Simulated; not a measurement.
**SiO (puckered monolayer (GeS type)): G0W0 under other settings**

Aim: change settings of a G0W0 run on SiO (puckered monolayer (GeS type)) and see what moves.

Calculated with an electronic-structure code; G0W0 on PBE, plane waves, PAW; PAW set soft_1.

In doubt: GW ran without a cut-off Coulomb interaction for the vacuum (step 4), so the values of those runs are not to be relied on.

### 1. The structure

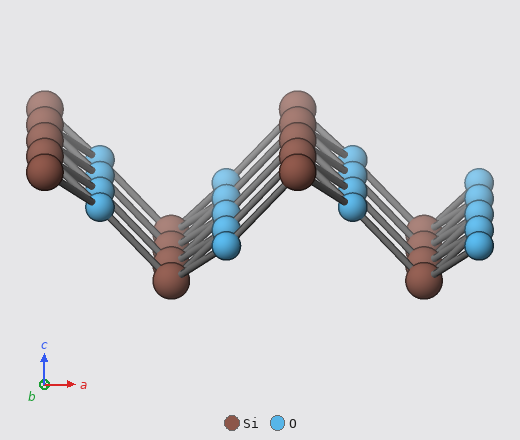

The starting structure, seen nearly edge on (silicon brown, oxygen blue). 2×4×1 cells are drawn. Some periodic images of atoms are drawn too.

The cell holds 4 atoms: 2 Si and 2 O. Its edges and angles: a = 4.509 Å, b = 2.686 Å, c = 27.400 Å, α = 90.0°, β = 90.0°, γ = 90.0°. Vacuum lies along c.

The structure was relaxed with PBE. The runs that relaxed it are not among those shown. The Coulomb interaction is cut off across the vacuum.

### 2. The base run: 2×4×1 mesh, 299 empty bands, screening to 54 eV, PAW set soft_1 files

G0W0 replaces the xc potential by the self-energy, built once from these orbitals. Only a window of levels is corrected, while the sums run over the empty bands that the input names. This step takes PAW set soft_1 files.

input.yaml

```yaml
crystal:
  lattice:
    - [4.5089660309, 0.0, 0.0]
    - [0.0, 2.6859207781, 0.0]
    - [0.0, 0.0, 27.4]
  atoms:
    - { symbol: Si, position: [0.1910117887, 0.0, 0.5381102152] }
    - { symbol: O, position: [0.4089882113, 0.5, 0.510104564] }
    - { symbol: Si, position: [0.6910117887, 0.5, 0.4618897848] }
    - { symbol: O, position: [-0.0910117887, 0.0, 0.489895436] }
  periodic: [true, true, false]
kpoints:
  mp_grid: { grid: [2, 4, 1] }
hamiltonian:
  xc: pbe
  pseudopotentials: { kind: paw, paw: { folder: soft_1 } }
scf:
  occupations: { method: fixed }
gw:
  n_empty_bands: 299
  ecut_chi: 54.0
  qp_bands: [v2, c2]
  qp_kpoints: band_edges
  screening: { model: contour_deformation }
```

Run with:

```
$ dft run input.yaml --threads 4 --pin off --max-ram 17510MiB --backend cpu --events-out ev --progress --plain --runs-dir out
```

Numbers of over 12 decimals in the logs are rounded to 6 here.

The log of the run:

```text
Engine: dft, aarch64-unknown-linux-gnu
Pseudopotentials: kind: paw
Pseudopotential: Si, paw, valence charge 4, recommended cutoff 420 eV (normal), soft_1/Si.paw
Pseudopotential: O, paw, valence charge 6, recommended cutoff 420 eV (normal), soft_1/O.paw
Functional definition: PBE
  parameter kappa = 0.804
  parameter beta = 0.066725
  exchange = pbe_x(kappa = kappa, mu = beta*pi^2/3)
  correlation = pbe_c(beta = beta)
Crystal: 4 atoms, lattice volume = 331.834 Å³
Basis set: ecut = 420 eV, 6533 PW (Γ)
Bands: 14, of which v1, the nominal top of the filled ones, is band 10 counted from 1 (9 counted from 0)
Symmetry: 4 space group operations
Space group: Pmn21 (ITA 31), of the structure as read, at distance tolerance 6.9e-5 Å
k-points: 6 of 8
Non-local potential: Si, projectors of the file, l = 0: 2, l = 1: 2, l = 2: 1
Non-local potential: O, projectors of the file, l = 0: 2, l = 1: 2, l = 2: 1
PAW form: soft (Blöchl's): semilocal exchange-correlation on the pseudo side does not see the compensation charge
PAW one-centre angular grid: Si, 110 points (default); XC on 64 Gauss nodes
PAW one-centre angular grid: O, 110 points (default); XC on 64 Gauss nodes
Initial density: superposition of atomic densities (neutral atoms: chi_scale 0, normalization atom)
Initial wavefunctions: pseudopotential atomic-orbital guess
Functional: x = pbe(κ = 0.804, μ = 0.219515), c = pbe(β = 0.066725)
SCF iter   1: F=—  HF=-2409.085824 eV  |F-HF|=—  |Δ(HF+E_count)|=         —  Δρ=5.33e-2  dr2=8.81e0  ethr=3.10e-3  ⟨swp⟩=7.2  Hψ=599  notcnv=0  defer=12
preconditioner: auto → Resta (q_TF=auto, 1.708 Å⁻¹)  ε∞=1.5  [insulator: Δε(μ)=1.419 eV  Ē_g=11.118 eV  n_scr=32 (ndim 8)  ℏωp=8.2 eV  f_vac=0.754  ε∞_Penn≈1.5  vacuum switching on, ρ_ref=9.0e-3 e/Å³]
SCF iter   2: F=—  HF=-2407.162736 eV  |F-HF|=—  |Δ(HF+E_count)|=    1.92e0  Δρ=3.01e-2  dr2=1.88e0  ethr=3.10e-3  ⟨swp⟩=5.2  Hψ=329  notcnv=0  defer=12
SCF iter   3: F=—  HF=-2406.727304 eV  |F-HF|=—  |Δ(HF+E_count)|=   4.35e-1  Δρ=8.16e-3  dr2=1.44e-1  ethr=3.10e-3  ⟨swp⟩=3.7  Hψ=248  notcnv=0  defer=11
SCF iter   4: F=—  HF=-2406.715690 eV  |F-HF|=—  |Δ(HF+E_count)|=   1.16e-2  Δρ=1.32e-3  dr2=5.56e-3  ethr=7.20e-4  ⟨swp⟩=3.2  Hψ=190  notcnv=0  defer=12
SCF iter   5: F=—  HF=-2406.715279 eV  |F-HF|=—  |Δ(HF+E_count)|=   4.11e-4  Δρ=2.46e-4  dr2=1.37e-4  ethr=2.78e-5  ⟨swp⟩=3.8  Hψ=202  notcnv=0  defer=12
SCF iter   6: F=—  HF=-2406.715346 eV  |F-HF|=—  |Δ(HF+E_count)|=   6.71e-5  Δρ=5.03e-5  dr2=6.62e-6  ethr=6.86e-7  ⟨swp⟩=3.5  Hψ=202  notcnv=0  defer=12
SCF iter   7: F=—  HF=-2406.715352 eV  |F-HF|=—  |Δ(HF+E_count)|=   6.72e-6  Δρ=1.03e-5  dr2=4.07e-7  ethr=3.31e-8  ⟨swp⟩=2.5  Hψ=146  notcnv=0  defer=12
[...]
k-point 0: bands = [... 6 lower, -9.9624, -9.6979, -8.7169, -6.5739, -2.7548, -1.7745 (-1.7746°), -0.4282, -0.3611]
  k-point 1: bands = [... 6 lower, -11.3334, -9.3245, -8.0231, -6.0945, -2.0203, -1.1462, 0.1576, 0.3205]
  k-point 2: bands = [... 6 lower, -9.9089, -9.9089, -5.4724, -5.4724, -4.0339, -4.0339, 1.1550, 1.1550]
  k-point 5: bands = [... 6 lower, -9.6930, -9.6930, -5.8528, -5.8528, -3.4463, -3.4463, -0.3298, -0.3298]
  ° read free of the cell's end (the report's vacuum.weakly_bound_levels)
--- G₀W₀: contour deformation, 6 samples at zero and on the imaginary axis and 1 off it, 8 q-points, 299 empty bands' worth ---
  eigenvalues of the whole cell's RPA ε∞ on this k-mesh (on a slab, of 1 + 4πα/V) = 1.1490, 2.3407, 6.5344; static W/v taken at q = 0 is 0.473518
  bands read: the sum over 309 bands ends inside a degenerate multiplet in 4 slots, whose members it reads at an even weight; the widest, k=2: bands 309 to 310 (counted from 1) at 1/2 each
  gw.qp_kpoints: band_edges: 4 of 6 stored k-points solved, in 1 pass; an edge of the gap read off the rows below is read off those points alone
    valence top: of the k-points left out ik 1 came nearest to being solved in a further pass, in band 10 (counted from 1, as in the quasiparticle table): it holds the edge there only if its correction is more favourable than any solved in that band by at least 0.446 eV; those differ by 0.176 eV
    conduction bottom: of the k-points left out ik 1 came nearest to being solved in a further pass, in band 11 (counted from 1, as in the quasiparticle table): it holds the edge there only if its correction is more favourable than any solved in that band by at least 1.860 eV; those differ by 0.153 eV
  `?` marks the rows in doubt; gw_qp.tsv's column doubts and the gw_qp event give each row's grounds
    ik  band        ε_KS         Σx   Σc(E_QP)       V_xc       Z   E_QP_lin       E_QP  E_QP is
     0     9     -8.7169   -23.9697     4.9279   -18.7167  0.6053    -9.0518    -9.0420  root
     0    10     -6.5739   -17.7793     2.9514   -14.5267  0.6323    -6.8831    -6.8751  root
     0    11     -2.7548    -6.4446    -4.3206   -11.2948  0.6559    -2.1978    -2.2253  root
     0    12     -1.7745    -5.9374    -3.3521    -9.6681  0.6876    -1.3809    -1.3959  root
     2     9     -5.4724   -15.7651     1.7874   -13.6725  0.6375    -5.7855    -5.7776  root
     2    10     -5.4724   -15.7651     1.7874   -13.6725  0.6375    -5.7855    -5.7776  root
     2    11     -4.0339    -8.6407    -3.4689   -12.6435  0.6513    -3.4734    -3.5000  root
     2    12     -4.0339    -8.6407    -3.4689   -12.6435  0.6513    -3.4734    -3.5000  root
     3     9     -7.8966   -17.5388     3.2655   -14.0089  0.5647    -8.1651    -8.1609  root ?
     3    10     -7.8966   -17.5388     3.2655   -14.0089  0.5647    -8.1651    -8.1609  root ?
     3    11     -2.6750    -6.4678    -3.5569   -10.4463  0.6652    -2.2368    -2.2535  root
     3    12     -2.6750    -6.4678    -3.5569   -10.4463  0.6652    -2.2368    -2.2535  root
     5     9     -5.8528   -15.6404     1.4359   -14.0755  0.6321    -5.9832    -5.9818  root
     5    10     -5.8528   -15.6404     1.4359   -14.0755  0.6321    -5.9832    -5.9818  root
     5    11     -3.4463    -9.5642    -3.0491   -12.9937  0.6371    -3.0511    -3.0659  root
     5    12     -3.4463    -9.5642    -3.0491   -12.9937  0.6371    -3.0511    -3.0659  root
[key lines of the parts left out:]
SCF converged after 8 iterations
Free energy (F): -2406.715352 eV
Fermi energy:    -5.472408 eV
```

The job ended after 45 s (4 threads of Arm Neoverse V1, shared host; peak memory 2.5 GiB).

Numbers from this step:

```yaml
bands_summed: 309
plane_waves_in_the_screening_matrix: 319
q_points_in_the_mesh: 8
g0w0_gap_on_the_mesh: 2.278 eV
k_of_the_valence_top: 0, -0.5, 0
k_of_the_conduction_bottom: 0, -0.5, 0
starting_gap_on_the_mesh: 1.439 eV
z_at_the_valence_top: 0.6375
z_at_the_conduction_bottom: 0.6513
least_direct_g0w0_gap_on_the_computed_points: 2.278 eV
```

The gap on the mesh goes from 1.44 eV to 2.28 eV, a correction of +0.84 eV. Between the two edge states, bare exchange in place of the xc potential would open the gap by 6.10 eV, and correlation takes back 5.26 eV.

### 3. Variant: taller cell

The cell differs from the one that the last finished run ended in (c 27.400 → 39.400 Å).

input.yaml, the sections that differ from step 2:

```yaml
crystal:
  lattice:
    - [4.5089660309, 0.0, 0.0]
    - [0.0, 2.6859207781, 0.0]
    - [0.0, 0.0, 39.4]
  atoms:
    - { symbol: Si, position: [0.1910117887, 0.0, 0.5265030431] }
    - { symbol: O, position: [0.4089882113, 0.5, 0.5070270318] }
    - { symbol: Si, position: [0.6910117887, 0.5, 0.4734969569] }
    - { symbol: O, position: [-0.0910117887, 0.0, 0.4929729682] }
  periodic: [true, true, false]
gw:
  n_empty_bands: 429
  ecut_chi: 54.0
  qp_bands: [v2, c2]
  qp_kpoints: band_edges
  screening: { model: contour_deformation }
# kpoints, hamiltonian, scf: as in step 2
```

The log of the run:

```text
[...]
Crystal: 4 atoms, lattice volume = 477.163 Å³
Basis set: ecut = 420 eV, 9429 PW (Γ)
Bands: 14, of which v1, the nominal top of the filled ones, is band 10 counted from 1 (9 counted from 0)
Symmetry: 4 space group operations
[...]
k-points: 6 of 8
[...]
SCF iter   1: F=—  HF=-2409.085309 eV  |F-HF|=—  |Δ(HF+E_count)|=         —  Δρ=4.45e-2  dr2=8.82e0  ethr=3.10e-3  ⟨swp⟩=7.2  Hψ=599  notcnv=0  defer=12
[...]
SCF iter   8: F=-2406.715344 eV  HF=-2406.715344 eV  |F-HF|=5.90e-10  |Δ(HF+E_count)|=   2.19e-8  Δρ=9.02e-7  dr2=3.57e-9  ethr=5.00e-10  ⟨swp⟩=13.5  Hψ=600  notcnv=0
SCF 1 converged in 8 iterations: F = -2406.715344 eV  dr2 = 3.57e-9
[...]
NSCF: frozen V_eff on 6 k-points
G₀W₀ screening: q 1/6
[... further progress lines ...]
SCF converged after 8 iterations
Free energy (F): -2406.715344 eV
[...]
Internal energy: -2406.715344 eV  (E = F + TS)
E sigma→0 (E₀):  -2406.715344 eV
Fermi energy:    -5.472424 eV
[...]
--- Band table (eV; the first three rows and the last of 6) ---
  k-point 0: bands = [... 6 lower, -9.9624, -9.6980, -8.7170, -6.5739, -2.7548, -1.7744 (-1.7744°), -0.4348, -0.3611]
  k-point 1: bands = [... 6 lower, -11.3335, -9.3246, -8.0232, -6.0945, -2.0203, -1.1462, 0.1577, 0.3205]
  k-point 2: bands = [... 6 lower, -9.9090, -9.9090, -5.4724, -5.4724, -4.0339, -4.0339, 1.1550, 1.1550]
  k-point 5: bands = [... 6 lower, -9.6931, -9.6931, -5.8528, -5.8528, -3.4463, -3.4463, -0.3298, -0.3298]
  ° read free of the cell's end (the report's vacuum.weakly_bound_levels)
[...]
0     9     -8.7170   -23.9696     4.9269   -18.7166  0.6053    -9.0529    -9.0431  root
     0    10     -6.5739   -17.7793     2.9510   -14.5267  0.6322    -6.8835    -6.8756  root
     0    11     -2.7548    -6.4446    -4.3215   -11.2949  0.6559    -2.1988    -2.2261  root
     0    12     -1.7744    -5.9381    -3.3530    -9.6690  0.6875    -1.3817    -1.3966  root
     2     9     -5.4724   -15.7651     1.7859   -13.6725  0.6375    -5.7871    -5.7791  root
     2    10     -5.4724   -15.7651     1.7859   -13.6725  0.6375    -5.7871    -5.7791  root
     2    11     -4.0339    -8.6407    -3.4696   -12.6435  0.6512    -3.4742    -3.5008  root
     2    12     -4.0339    -8.6407    -3.4696   -12.6435  0.6512    -3.4742    -3.5008  root
     3     9     -7.8966   -17.5388     3.2646   -14.0089  0.5647    -8.1661    -8.1618  root ?
     3    10     -7.8966   -17.5388     3.2646   -14.0089  0.5647    -8.1661    -8.1618  root ?
     3    11     -2.6750    -6.4680    -3.5574   -10.4465  0.6651    -2.2372    -2.2539  root
     3    12     -2.6750    -6.4680    -3.5574   -10.4465  0.6651    -2.2372    -2.2539  root
     5     9     -5.8528   -15.6404     1.4347   -14.0754  0.6320    -5.9845    -5.9831  root
     5    10     -5.8528   -15.6404     1.4347   -14.0754  0.6320    -5.9845    -5.9831  root
     5    11     -3.4463    -9.5642    -3.0502   -12.9937  0.6370    -3.0523    -3.0669  root
     5    12     -3.4463    -9.5642    -3.0502   -12.9937  0.6370    -3.0523    -3.0669  root
```

Wall time 1.9 min (4 threads); peak memory 4.5 GiB; 7.2 min of CPU time.

The G0W0 gap on the mesh is 2.278 eV.

Against the base:

| setting | base | variant |
| --- | --- | --- |
| empty bands | 299 | 429 |
| cell height (Å) | 27.4 | 39.4 |

| quantity | variant | base |
| --- | --- | --- |
| starting gap on the mesh | 1.439 | 1.439 |
| G0W0 gap on the mesh | 2.278 | 2.278 |
| least direct G0W0 gap on the computed points | 2.278 | 2.278 |
| Z at the valence top | 0.637 | 0.637 |
| Z at the conduction bottom | 0.651 | 0.651 |

### 4. Variant: repeated sheets, Coulomb interaction not cut

The cell differs from the one that the last finished run ended in (c 39.400 → 18.100 Å).

input.yaml, the sections that differ from step 3:

```yaml
crystal:
  lattice:
    - [4.5089660309, 0.0, 0.0]
    - [0.0, 2.6859207781, 0.0]
    - [0.0, 0.0, 18.1]
  atoms:
    - { symbol: Si, position: [0.1910117887, 0.0, 0.557691707] }
    - { symbol: O, position: [0.4089882113, 0.5, 0.5152964118] }
    - { symbol: Si, position: [0.6910117887, 0.5, 0.442308293] }
    - { symbol: O, position: [-0.0910117887, 0.0, 0.4847035882] }
  periodic: [true, true, true]
gw:
  n_empty_bands: 197
  ecut_chi: 54.0
  qp_bands: [v2, c2]
  qp_kpoints: band_edges
  screening: { model: contour_deformation }
# kpoints, hamiltonian, scf: as in step 3
```

The log of the run:

```text
[...]
Crystal: 4 atoms, lattice volume = 219.204 Å³
Basis set: ecut = 420 eV, 4343 PW (Γ)
Bands: 14, of which v1, the nominal top of the filled ones, is band 10 counted from 1 (9 counted from 0)
Symmetry: 4 space group operations
[...]
k-points: 6 of 8
[...]
SCF iter   1: F=—  HF=-2409.086170 eV  |F-HF|=—  |Δ(HF+E_count)|=         —  Δρ=6.56e-2  dr2=8.81e0  ethr=3.10e-3  ⟨swp⟩=5.3  Hψ=516  notcnv=0  defer=12
[...]
SCF iter   8: F=-2406.715483 eV  HF=-2406.715483 eV  |F-HF|=5.55e-11  |Δ(HF+E_count)|=   8.53e-8  Δρ=1.50e-6  dr2=3.75e-9  ethr=5.00e-10  ⟨swp⟩=9.0  Hψ=465  notcnv=0
SCF 1 converged in 8 iterations: F = -2406.715483 eV  dr2 = 3.75e-9
[...]
G₀W₀ screening: q 1/6
[... further progress lines ...]
SCF converged after 8 iterations
Free energy (F): -2406.715483 eV
[...]
Internal energy: -2406.715483 eV  (E = F + TS)
E sigma→0 (E₀):  -2406.715483 eV
Fermi energy:    -2.433129 eV
[...]
--- Band table (eV; the first three rows and the last of 6) ---
  k-point 0: bands = [... 6 lower, -6.9231, -6.6587, -5.6777, -3.5346, 0.2844, 1.2634, 2.6546, 2.6781]
  k-point 1: bands = [... 6 lower, -8.2941, -6.2852, -4.9839, -3.0552, 1.0190, 1.8931, 3.1908, 3.3598]
  k-point 2: bands = [... 6 lower, -6.8696, -6.8696, -2.4331, -2.4331, -0.9946, -0.9946, 4.1943, 4.1943]
  k-point 5: bands = [... 6 lower, -6.6537, -6.6537, -2.8135, -2.8135, -0.4070, -0.4070, 2.7094, 2.7094]
[...]
0     9     -5.6777   -23.9945     4.9904   -18.7167  0.6069    -5.9722    -5.9651  root
     0    10     -3.5346   -17.8996     3.0597   -14.5267  0.6337    -3.8561    -3.8478  root
     0    11      0.2844    -6.4169    -4.3642   -11.2949  0.6577     0.8224     0.7982  root
     0    12      1.2634    -5.8307    -3.4222    -9.6395  0.6888     1.6650     1.6500  root
     2     9     -2.4331   -15.8239     1.8664   -13.6725  0.6392    -2.7246    -2.7182  root
     2    10     -2.4331   -15.8239     1.8664   -13.6725  0.6392    -2.7246    -2.7182  root
     2    11     -0.9946    -8.6191    -3.5092   -12.6434  0.6531    -0.4564    -0.4794  root
     2    12     -0.9946    -8.6191    -3.5092   -12.6434  0.6531    -0.4564    -0.4794  root
     3     9     -4.8573   -17.6179     3.3533   -14.0089  0.5662    -5.1167    -5.1129  root ?
     3    10     -4.8573   -17.6179     3.3533   -14.0089  0.5662    -5.1167    -5.1129  root ?
     3    11      0.3641    -6.4205    -3.6131   -10.4458  0.6668     0.7914     0.7764  root
     3    12      0.3641    -6.4205    -3.6131   -10.4458  0.6668     0.7914     0.7764  root
     5     9     -2.8135   -15.7950     1.5604   -14.0754  0.6337    -2.9747    -2.9727  root
     5    10     -2.8135   -15.7950     1.5604   -14.0754  0.6337    -2.9747    -2.9727  root
     5    11     -0.4070    -9.4165    -3.1518   -12.9937  0.6387     0.0364     0.0184  root
     5    12     -0.4070    -9.4165    -3.1518   -12.9937  0.6387     0.0364     0.0184  root
```

Wall time 13 s (4 threads); peak memory 1.3 GiB; 51 s of CPU time.

Against the base:

| setting | base | variant |
| --- | --- | --- |
| empty bands | 299 | 197 |
| cell height (Å) | 27.4 | 18.1 |
| Coulomb cut-off | across the vacuum | none |

| quantity | variant | base |
| --- | --- | --- |
| starting gap on the mesh | 1.439 | 1.439 |
| G0W0 gap on the mesh | 2.239 | 2.278 |
| least direct G0W0 gap on the computed points | 2.239 | 2.278 |
| Z at the valence top | 0.639 | 0.637 |
| Z at the conduction bottom | 0.653 | 0.651 |

### 5. Summary of results

```json
{"base": "2.28 eV, 45 s", "taller cell": "2.28 eV, 1.9 min", "repeated sheets, Coulomb interaction not cut": "2.24 eV, 13 s"}
```

In words: Taller cell: the gap moves by +0.001 eV and the time by a factor of 2.5. The variant differs from the base in empty bands and cell height together, so the change can't be laid to one of them. Repeated sheets, Coulomb interaction not cut: the gap moves by −0.04 eV and the time by a factor of 0.29; such settings are too crude to quote. The variant differs from the base in empty bands, cell height and Coulomb cut-off together, so the change can't be laid to one of them. All runs here use a coarse mesh and modest cutoffs; they test settings and are not final values. Mesh or cutoff lie under what a gap needs, so these runs test behaviour and cost; their gaps are not to be quoted. The mesh in the plane is coarse for a sheet; gap and any exciton binding can still move on denser ones.

[Paths, hosts, dates, memory and timing lines, banners, echoed tables and standing remarks are left out of the program output.]

[Logs are printed without paths, hosts, clocks, repeated set-up lines and the standing remarks that a program may print on its own settings, such as how far it seeks lower states.]

[Runs of the session that timed out or met a known fault of the program may be left out.]

[Cells called generated may have been cut or substituted from an entry of the Crystallography Open Database or the Materials Project.]

[Hosts, paths, dates, database ids (printed as entryN), source tags and the programs' standing remarks are cut or masked in the printed files.]
